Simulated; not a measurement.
Single-point calculation of Eu₅Ga₁₂ (part 1 of 2)

Eu₅Ga₁₂ (defect cell, 17 atoms in the cell), computed with DFT, PBEsol, plane waves, PAW, spin-polarised.

Figures and captions count atoms from 1; the log counts them from 0 in places.

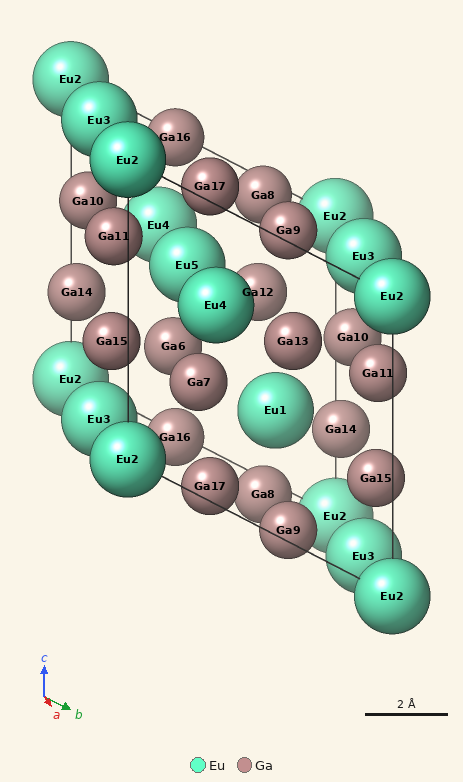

Fig. 1: The structure (spheres-only view of the cell of the calculation, seen slightly off an axis; atoms are numbered from 1 in the order of the input). An atom can appear more than once, as a periodic image.

### Summary

- outcome: converged
- electrons treated: 241
- free energy: −88249.0236 eV
- Fermi energy: 10.169 eV
- gap on the k-point mesh: none (metallic)
- net moment of the cell: 33.96 μB
- integrated absolute moment: 34.76 μB
- largest force (length of the vector): 0.019 eV/Å
- hardware: 8 threads of Arm Neoverse V2, 24 GiB of memory available, shared host
- wall time: 72 s (CPU time 9.3 min)
- peak memory: 3.1 GiB

### Remarks

Settings chosen away from the usual ones: scf.lower_state_search set to light (from off).

### Input file
```yaml
crystal:
  lattice:
    - [0.0, 0.0, 7.6175283984]
    - [1.0e-10, -7.6511500146, 0.0]
    - [6.6260902808, 3.8255750073, 0.0]
  atoms:
    - { symbol: Eu, position: [0.5003583791, 0.6649752435, 0.3320269996], spin: 7.4 }
    - { symbol: Eu, position: [0.0002920445, -0.0017542421, -0.0017955478], spin: 7.4 }
    - { symbol: Eu, position: [0.5001242438, -0.0014004075, -0.0016666732], spin: 7.4 }
    - { symbol: Eu, position: [9.37136e-05, 0.3316684534, 0.6648721406], spin: 7.4 }
    - { symbol: Eu, position: [0.5000402952, 0.3312358839, 0.6646468575], spin: 7.4 }
    - { symbol: Ga, position: [0.277023731, 0.3256682037, 0.331569348] }
    - { symbol: Ga, position: [0.7232108062, 0.3254467556, 0.3315467357] }
    - { symbol: Ga, position: [0.2781204051, 0.6649031523, 0.9923218047] }
    - { symbol: Ga, position: [0.7220034134, 0.6649044474, 0.9921182141] }
    - { symbol: Ga, position: [0.2769932842, 1.0044075815, 0.6710995459] }
    - { symbol: Ga, position: [0.7232434625, 1.0046172325, 0.6711530382] }
    - { symbol: Ga, position: [0.1941487515, 0.6649614155, 0.6451609716] }
    - { symbol: Ga, position: [0.8062675093, 0.6650336737, 0.645214876] }
    - { symbol: Ga, position: [0.1941656429, 0.9784490907, 0.3315584092] }
    - { symbol: Ga, position: [0.8061658393, 0.9785293719, 0.3314938266] }
    - { symbol: Ga, position: [0.1938413499, 0.3516851645, 1.0182412578] }
    - { symbol: Ga, position: [0.8062321943, 0.3513978914, 1.0179905595] }
basis:
  ecutwfc: 420
  xc_grid: 2
kpoints:
  mp_grid: { grid: [3, 3, 3], shift: [0.0, 0.0, 0.0] }
hamiltonian:
  xc: pbesol
scf:
  occupations: { method: gaussian, width: 0.05 }
  lower_state_search: light
output:
  forces: true
  eigenvalues: true
magnetization:
  spin_polarized: true
```

Launched with:
```bash
dft run input.yaml --threads 8 --pin off --max-ram 14336MiB --backend cpu --events-out ev --progress --plain --runs-dir out
```

### Output
```
Warning: where an SCF of this run starts from atoms to list the orders of its open shells, Eu (sites 0, 1, 2, 3, 4, from 0) starts with 6.32 μB on its 4f shell and 0.68 μB on its 5d shell, in the place of the 7.40 μB that the deck gives it: its open shells can hold no more by Hund's first rule. To start from spheres of the given moment, type scf.initial_density.shell_occupations: []
Engine: dft, aarch64-unknown-linux-gnu
Pseudopotentials: kind: paw
Pseudopotential: Eu, paw, valence charge 17, recommended cutoff 420 eV (normal), Eu.paw
Pseudopotential: Ga, paw, valence charge 13, recommended cutoff 420 eV (normal), Ga.paw
Functional definition: PBEsol
  exchange = pbesol_x
  correlation = pbesol_c
Crystal: 17 atoms, lattice volume = 386.187 Å³
Basis set: ecut = 420 eV, 7555 PW (Γ), exchange–correlation on 108×108×108 points (8 copies of the dense FFT grid, shifted against one another)
Bands: 167, of which v1, the nominal top of the filled ones, is band 121 counted from 1 (120 counted from 0)
Symmetry: 1 space group operations
Space group: P1 (ITA 1), of the structure as read, at distance tolerance 7.3e-5 Å
Magnetic group: BNS 1.1 (UNI 1), of the structure as read, at distance tolerance 7.3e-5 Å
k-points: 14 of 27 (time reversal used)
Non-local potential: Eu, projectors of the file, l = 0: 3, l = 1: 2, l = 2: 2, l = 3: 3
Non-local potential: Ga, projectors of the file, l = 0: 2, l = 1: 2, l = 2: 3, l = 3: 1
PAW form: soft (Blöchl's): semilocal exchange-correlation on the pseudo side does not see the compensation charge
PAW frozen core: Eu, regenerated for the run's functional, and the local potential with it (the file was generated under x = pbe(κ = 0.804, μ = 0.2195149727645171), c = pbe(β = 0.06672455060314922))
PAW frozen core: Ga, regenerated for the run's functional, and the local potential with it (the file was generated under x = pbe(κ = 0.804, μ = 0.2195149727645171), c = pbe(β = 0.06672455060314922))
PAW one-centre angular grid: Eu, 590 points (default); XC on 64 Gauss nodes
PAW one-centre angular grid: Ga, 590 points (default); XC on 64 Gauss nodes
Initial density: superposition of atomic densities (chi_scale 0.1, normalization cell)
Starting moments: Σ|m| = 37 μB on 5 of 17 sites
Initial wavefunctions: pseudopotential atomic-orbital guess
Functional: x = pbesol(κ = 0.804, μ = 0.12345679012345678), c = pbesol(β = 0.046)
iter 1 solved again at ethr=1.81e-3 eV; its pass at ethr=3.10e-3 eV (dr2=4.36e0 eV) is discarded
SCF iter   1: F=—  HF=-88247.178068 eV  |F-HF|=—  |Δ(HF+E_count)|=         —  Δρ=2.67e-2 (↑2.67e-2 ↓1.99e-2)  dr2=4.37e0  dr2_m=1.24e0  M=33.529 μB ∫|m|=34.194 μB  β_m=0.30  ethr=1.81e-3  ⟨swp⟩=1.4  Hψ=23473  notcnv=0
Mixer restart at iter 1: flushing history
preconditioner: auto → Kerker (q_TF=auto, 2.522 Å⁻¹)  [metal: Δε(μ)=0.015 eV  Ē_g=13.870 eV  σ=0.050 eV  W_gap=0.17  n_scr=108 (ndim 8)  ℏωp=28.7 eV  f_vac=0.008  D(μ)=28.31/eV (n_scr^D=314)]
spin=Collinear: Kerker preconditioning applied to the charge; magnetization (m = ρ↑ − ρ↓) channel mixes plain (no charge-response kernel on spin).
SCF iter   2: F=—  HF=-88247.556284 eV  |F-HF|=—  |Δ(HF+E_count)|=   3.78e-1  Δρ=1.83e-2 (↑1.83e-2 ↓1.45e-2)  dr2=2.47e0  dr2_m=5.69e-1  M=33.534 μB ∫|m|=34.193 μB  β_m=0.52  ethr=1.81e-3  ⟨swp⟩=3.1  Hψ=7975  notcnv=0
SCF iter   3: F=—  HF=-88248.401515 eV  |F-HF|=—  |Δ(HF+E_count)|=   8.45e-1  Δρ=1.04e-2 (↑1.04e-2 ↓5.01e-3)  dr2=8.83e-1  dr2_m=1.15e-1  M=33.735 μB ∫|m|=34.434 μB  β_m=0.59  ethr=1.02e-3  ⟨swp⟩=3.1  Hψ=7905  notcnv=0  defer=329
SCF iter   4: F=—  HF=-88248.918697 eV  |F-HF|=—  |Δ(HF+E_count)|=   5.17e-1  Δρ=4.26e-3 (↑4.26e-3 ↓2.47e-3)  dr2=2.42e-1  dr2_m=1.12e-2  M=33.958 μB ∫|m|=34.691 μB  β_m=0.80  ethr=3.66e-4  ⟨swp⟩=3.5  Hψ=9917  notcnv=0  defer=417
SCF iter   5: F=—  HF=-88249.016059 eV  |F-HF|=—  |Δ(HF+E_count)|=   9.74e-2  Δρ=1.02e-3 (↑1.02e-3 ↓9.17e-4)  dr2=3.23e-2  dr2_m=8.22e-4  M=33.963 μB ∫|m|=34.815 μB  β_m=0.87  ethr=1.01e-4  ⟨swp⟩=3.6  Hψ=10219  notcnv=0  defer=442
SCF iter   6: F=—  HF=-88249.012684 eV  |F-HF|=—  |Δ(HF+E_count)|=   3.38e-3  Δρ=1.58e-3 (↑1.58e-3 ↓6.40e-4)  dr2=1.63e-2  dr2_m=1.78e-3  M=33.963 μB ∫|m|=34.798 μB  β_m=0.76  ethr=1.34e-5  ⟨swp⟩=3.0  Hψ=9228  notcnv=0  defer=442
SCF iter   7: F=—  HF=-88249.012880 eV  |F-HF|=—  |Δ(HF+E_count)|=   1.96e-4  Δρ=4.10e-4 (↑4.10e-4 ↓2.68e-4)  dr2=4.54e-3  dr2_m=1.04e-4  M=33.963 μB ∫|m|=34.784 μB  β_m=0.88  ethr=6.75e-6  ⟨swp⟩=2.2  Hψ=8827  notcnv=0  defer=610
SCF iter   8: F=—  HF=-88249.013348 eV  |F-HF|=—  |Δ(HF+E_count)|=   4.68e-4  Δρ=2.14e-4 (↑2.14e-4 ↓1.57e-4)  dr2=1.38e-3  dr2_m=2.49e-5  M=33.963 μB ∫|m|=34.776 μB  β_m=0.94  ethr=1.89e-6  ⟨swp⟩=2.0  Hψ=6427  notcnv=0  defer=622
SCF iter   9: F=—  HF=-88249.013553 eV  |F-HF|=—  |Δ(HF+E_count)|=   2.05e-4  Δρ=3.01e-4 (↑3.01e-4 ↓8.09e-5)  dr2=6.01e-4  dr2_m=7.84e-5  M=33.963 μB ∫|m|=34.773 μB  β_m=0.79  ethr=5.71e-7  ⟨swp⟩=2.0  Hψ=7989  notcnv=0  defer=622
SCF iter  10: F=—  HF=-88249.013591 eV  |F-HF|=—  |Δ(HF+E_count)|=   3.76e-5  Δρ=7.86e-5 (↑7.86e-5 ↓5.57e-5)  dr2=1.09e-4  dr2_m=2.54e-6  M=33.963 μB ∫|m|=34.773 μB  β_m=0.83  ethr=2.50e-7  ⟨swp⟩=2.0  Hψ=8628  notcnv=0  defer=622
SCF iter  11: F=—  HF=-88249.013606 eV  |F-HF|=—  |Δ(HF+E_count)|=   1.56e-5  Δρ=3.14e-5 (↑3.14e-5 ↓2.32e-5)  dr2=2.03e-5  dr2_m=5.12e-7  M=33.963 μB ∫|m|=34.772 μB  β_m=0.91  ethr=4.52e-8  ⟨swp⟩=2.0  Hψ=5879  notcnv=0  defer=622
SCF iter  12: F=—  HF=-88249.023607 eV  |F-HF|=—  |Δ(HF+E_count)|=   1.00e-2  Δρ=3.56e-5 (↑3.56e-5 ↓1.38e-5)  dr2=6.90e-6  dr2_m=9.61e-7  M=33.963 μB ∫|m|=34.772 μB  β_m=0.76  ethr=8.41e-9  ⟨swp⟩=2.0  Hψ=8059  notcnv=0  defer=622
SCF iter  13: F=—  HF=-88249.023607 eV  |F-HF|=—  |Δ(HF+E_count)|=   1.99e-8  Δρ=1.01e-5 (↑1.01e-5 ↓5.11e-6)  dr2=1.07e-6  dr2_m=7.25e-8  M=33.963 μB ∫|m|=34.772 μB  β_m=0.83  ethr=2.86e-9  ⟨swp⟩=2.0  Hψ=8056  notcnv=0  defer=622
SCF iter  14: F=—  HF=-88249.023608 eV  |F-HF|=—  |Δ(HF+E_count)|=   3.24e-7  Δρ=9.07e-6 (↑9.07e-6 ↓3.72e-6)  dr2=6.24e-7  dr2_m=5.87e-8  M=33.963 μB ∫|m|=34.772 μB  β_m=0.74  ethr=4.45e-10  ⟨swp⟩=2.0  Hψ=8000  notcnv=0  defer=622
SCF iter  15: F=—  HF=-88249.023608 eV  |F-HF|=—  |Δ(HF+E_count)|=   5.91e-8  Δρ=3.97e-6 (↑3.97e-6 ↓1.38e-6)  dr2=1.93e-7  dr2_m=1.03e-8  M=33.963 μB ∫|m|=34.772 μB  β_m=0.80  ethr=2.59e-10  ⟨swp⟩=2.0  Hψ=7868  notcnv=0  defer=622
SCF iter  16: F=—  HF=-88249.023608 eV  |F-HF|=—  |Δ(HF+E_count)|=   3.58e-9  Δρ=1.15e-6 (↑1.15e-6 ↓7.41e-7)  dr2=2.81e-8  dr2_m=7.13e-10  M=33.963 μB ∫|m|=34.772 μB  β_m=0.84  ethr=8.02e-11  ⟨swp⟩=2.0  Hψ=8054  notcnv=0  defer=622
SCF iter  17: F=—  HF=-88249.023608 eV  |F-HF|=—  |Δ(HF+E_count)|=   2.26e-9  Δρ=1.10e-6 (↑1.10e-6 ↓5.17e-7)  dr2=5.98e-9  dr2_m=8.61e-10  M=33.963 μB ∫|m|=34.772 μB  β_m=0.69  ethr=1.17e-11  ⟨swp⟩=2.0  Hψ=8059  notcnv=0  defer=622
SCF iter  18: F=—  HF=-88249.023608 eV  |F-HF|=—  |Δ(HF+E_count)|=   1.60e-9  Δρ=5.71e-7 (↑5.71e-7 ↓1.51e-7)  dr2=1.47e-9  dr2_m=2.52e-10  M=33.963 μB ∫|m|=34.772 μB  β_m=0.77  ethr=2.48e-12  ⟨swp⟩=2.0  Hψ=7965  notcnv=0  defer=622
SCF iter  19: F=-88249.023608 eV  HF=-88249.023608 eV  |F-HF|=5.08e-8  |Δ(HF+E_count)|=   3.38e-9  Δρ=3.21e-6 (↑3.21e-6 ↓1.32e-7)  dr2=5.01e-8  dr2_m=8.96e-9  M=33.963 μB ∫|m|=34.772 μB  ethr=1.00e-12  ⟨swp⟩=8.1  Hψ=20092  notcnv=0
SCF 1 converged in 19 iterations: F = -88249.023608 eV  dr2 = 5.01e-8
  greatest PAW one-centre occupation: 1.000 electrons in one spin orbital (limit 2), on the Eu atom at site 1 (counted from 0), in its partial waves of l = 0
```

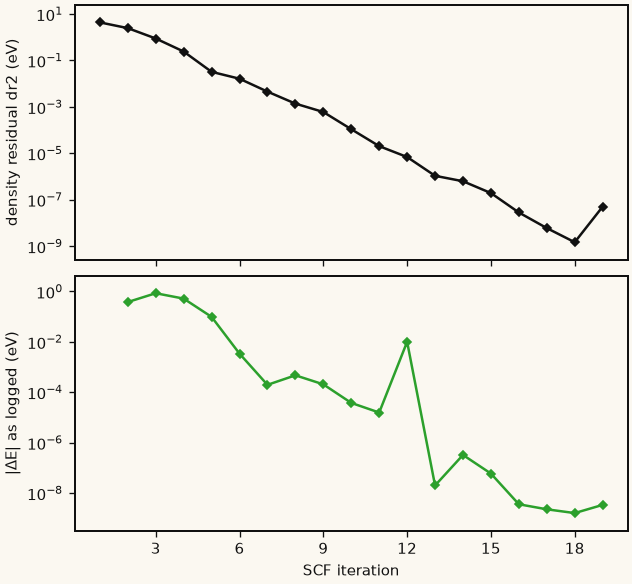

Fig. 2: Convergence of the self-consistent field: density residual dr2 and size of the energy change against the SCF iteration. The residual comes down, with one marked jump up, by a factor of about 30, at step 19.

```
SCF converged after 19 iterations
Magnetization: 33.9630 μB (137.4815 up, 103.5185 down)
Absolute magnetization: 34.7563 μB (∫|ρ↑−ρ↓|, with the PAW one-centre terms)
Spin contamination: 0.3238 ħ² per cell (⟨S²⟩ above its minimum at these occupations)
Per-site moments (μB) at R_I (Å): [(6.657025972735842, 1.2789394725130532), (6.6280756029471615, 1.2437801066179937), (6.65665627660606, 1.254984227763564), (6.628097449476737, 1.243803399517241), (6.6566927707423, 1.255083878975591), (-0.015482277570040993, 1.0649759187080243), (-0.015485255448295265, 1.0654356896438864), (-0.015622990679828103, 1.0653246715797913), (-0.01563551743968842, 1.0660851606308703), (-0.015476253191618156, 1.0651299581225167), (-0.015489246473143963, 1.0656395391708986), (-0.018911860052262676, 1.0650052086385187), (-0.018920364822876866, 1.0656879469878069), (-0.018964252158904082, 1.0653801743526425), (-0.01896255117021959, 1.0656395391708986), (-0.01896691577432535, 1.0649759187080243), (-0.018971580628736277, 1.0654356896438864)]
Free energy (F): -88249.023608 eV
Harris-Foulkes:  -88249.023608 eV  (|F-HF|=5.08e-8)
Internal energy: -88249.010843 eV  (E = F + TS)
E sigma→0 (E₀):  -88249.017225 eV
Entropy (-TS):   -0.012765 eV (-0.751 meV/atom)
Fermi energy:    10.168990 eV
--- Per-component energies (eV) ---
  E_band       = -411.190592
  E_kinetic    = 3177.920931
  E_local      = -32200.880440  (includes V_loc(G=0)·N_el)
  E_nonlocal   = 7406.756486
  E_hartree    = 14451.048746
  E_xc         = -1722.442999
  E_vxc        = -1734.563839  (∫ρ·V_xc dr)
  E_paw        = -54771.278400  (= ΣΔE_a)
  E_vpaw       = -5962.520219  (= ΣTr[D̂ρ^β])
  E_aug_tail   = -0.001379  (compensation charges beyond the density's cutoff)
  E_ewald      = -24603.423678
  E_core_change = 13.289889  (= ΣΔE_core)
  E_smearing   = -0.012765  (= −TS)
  E_closure    = 0.000000  (closes the sum)
  Σ components = -88249.023608   (vs F -88249.023608, Δ=0.00e0)
--- Forces (eV/Å), atoms counted from 1 ---
  atom   1  Eu    -0.00055056    -0.00246262    -0.00401394
  atom   2  Eu     0.00313459     0.00347957    -0.00321510
  atom   3  Eu    -0.00178358    -0.00100724    -0.00052164
  atom   4  Eu     0.00332226     0.00059035     0.00247994
  atom   5  Eu    -0.00301299    -0.00388343    -0.00025944
  atom   6  Ga     0.00152145     0.00911134    -0.00200071
  atom   7  Ga     0.00300206     0.00082511     0.00464746
  atom   8  Ga    -0.00750629    -0.00757860    -0.01380467
  atom   9  Ga    -0.00266796    -0.00308185     0.01903560
  atom  10  Ga     0.00273836    -0.00361152    -0.00263418
  atom  11  Ga     0.00008693     0.00450271     0.00458693
  atom  12  Ga     0.00704161     0.00441174     0.00442455
  atom  13  Ga     0.00262558     0.00223647    -0.00756554
  atom  14  Ga     0.00002238    -0.00347136     0.00335071
  atom  15  Ga    -0.00231870     0.00149407    -0.00501912
  atom  16  Ga    -0.00586779     0.00116054     0.00662756
  atom  17  Ga     0.00021671    -0.00271730    -0.00611886
  max |Σ_I F_I| component: 4.06e-6 eV/Å
--- Band table (eV; the first three rows and the last of 28) ---
```
